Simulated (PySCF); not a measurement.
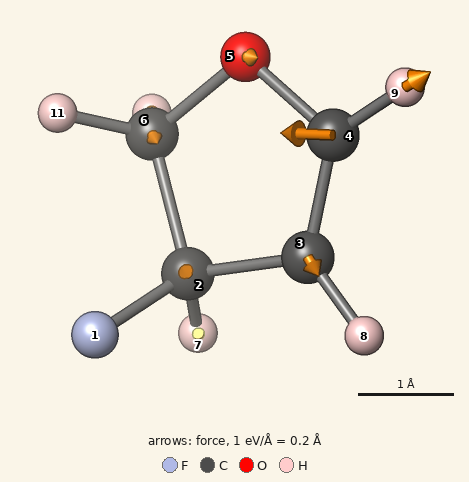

Starting geometry of C4H5FO with the computed forces as orange arrows. Style: ball-and-stick. Shown at a tilt.

The start comes from GFN2-xTB. Its atoms were then displaced at random by about 0.01 Å.

Theory: PBE0-D3(BJ)/def2-SVP geometry optimisation, gas phase in PySCF 2.14.0, density-fitted response routines. 

Question: What follows when this structure is relaxed?

Answer: It isn't relaxed: the largest force vector, on a C atom, is 3.42 eV/Å. The final displacements have little in common with the starting forces (cosine between the two patterns 0.14). The atom that moves furthest after the best rigid fit is an H atom (0.19 Å). Largest moves by element: H 0.19 Å, O 0.17 Å, F 0.16 Å, C 0.07 Å. Among the contacts that change: C–H 1.045 → 1.091 Å, C–O 1.382 → 1.344 Å, C–H 1.084 → 1.102 Å, C–C 1.545 → 1.528 Å. Among the angles between lasting bonds that change: C–C–H 133.2° → 129.7°, C–C–C 110.9° → 107.4°, C–C–O 112.2° → 115.5°. The energy falls by 13.1 kJ/mol in 12 geometry steps. The run took 25 s on 1 thread of AMD EPYC 9R45 96-Core Processor, on a shared host.
